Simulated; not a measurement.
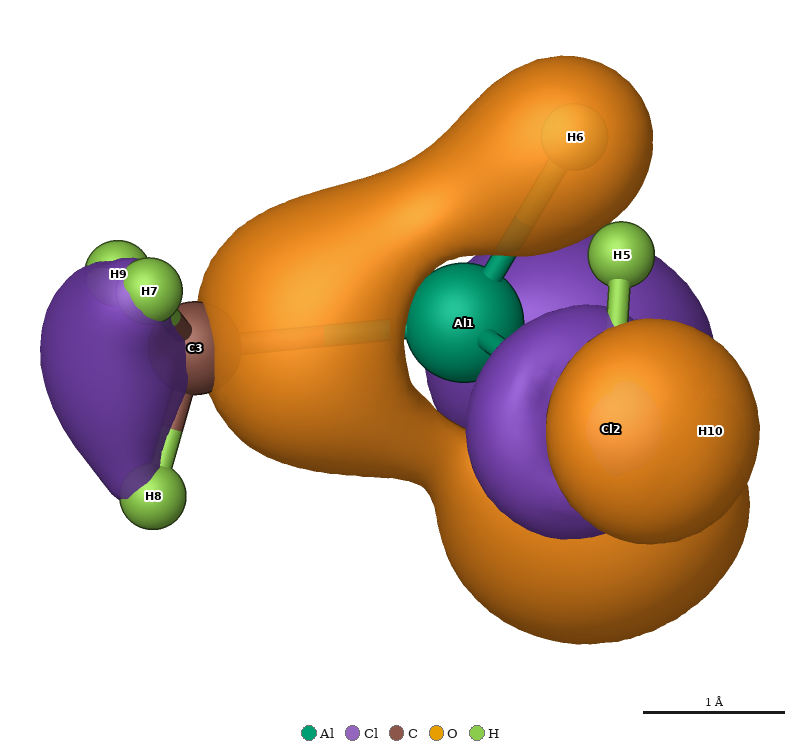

Figure. CH₆AlClO. The HOMO−1 at ±0.1 Å⁻³ᐟ² (orange and purple are the two phases), seen from one side.

A transition-state structure; geometry: PBE0-D4/def2-TZVP.

These are results of an electronic-structure code, RKS PBE0-D4/def2-TZVPP, not measurements.

```xyz
10

Al   -0.3686   -0.1444    0.2538
Cl    1.8742   -0.5029    1.5432
C     0.1548    0.5745   -1.4644
O    -1.4036    0.7166    1.2839
H     0.9581   -1.4513    1.1656
H    -0.2614   -1.7640    0.5352
H     0.9997    0.0279   -1.8900
H     0.4405    1.6259   -1.3733
H    -0.6717    0.5207   -2.1792
H    -1.7219    0.3968    2.1253
```

Q: What is the character of this orbital?

A: It lies mainly on O4 (about 55 %), Al1 (about 10 %), Cl2 (about 10 %) and C3 (about 10 %). Its energy is −8.89 eV.

Timing: the PBE0-D4/def2-TZVPP run behind this (10 atoms in its input) took 2.7 s of wall time on 4 threads of Arm Neoverse V1. The host was shared, so the time is rough. The program was a development build.
